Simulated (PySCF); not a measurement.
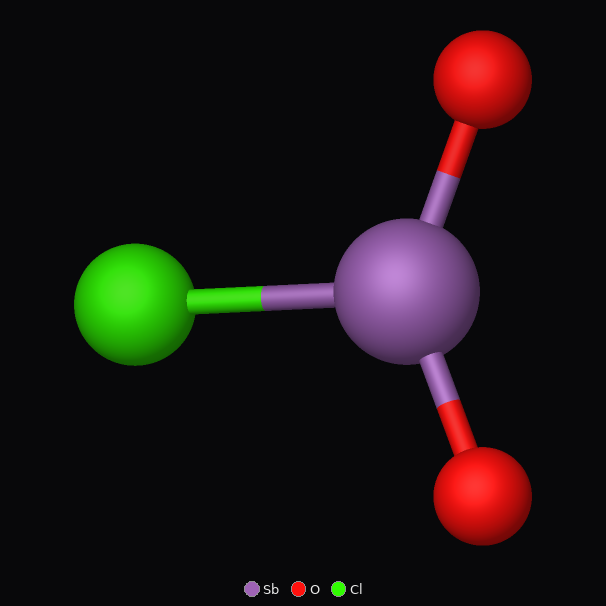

The geometry was computed by an optimisation with PBE0/def2-TZVP with core potentials. Method: RKS-based PBE0, Sb def2-TZVP with ECP28, O def2-TZVP, Cl def2-TZVP; scalar-relativistic core potentials; density fitting (PySCF 2.14.0).

Computed properties:

The species is SbClO₂.
- dipole moment: 1.29 D
- HOMO energy (Kohn–Sham orbital): −9.36 eV
- LUMO energy (Kohn–Sham orbital): −3.98 eV
- HOMO–LUMO gap: 5.38 eV
- mean static polarisability: 52.3 bohr³

Cost: the PySCF run behind this (4 atoms in its input) took 74 s on 4 threads (processor not recorded).
